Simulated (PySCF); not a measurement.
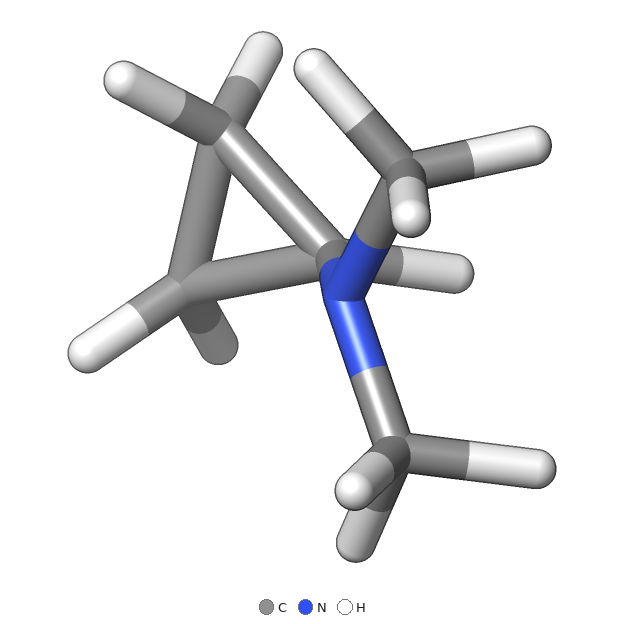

Geometry: a frame of a GFN2-xTB molecular-dynamics simulation, not a minimum. Method: PBE0/pcSseg-1, gas phase (PySCF 2.14.0).

What is the dipole moment?

Answer. 0.24 D.

Give the HOMO energy (Kohn–Sham orbital) at this level.

Answer. −5.72 eV.

Give the HOMO–LUMO gap at this level.

Answer. 7.24 eV.

Run time: the PBE0/pcSseg-1 NMR shielding run behind this (17 atoms in its input) took 11 s on one thread (processor not recorded).
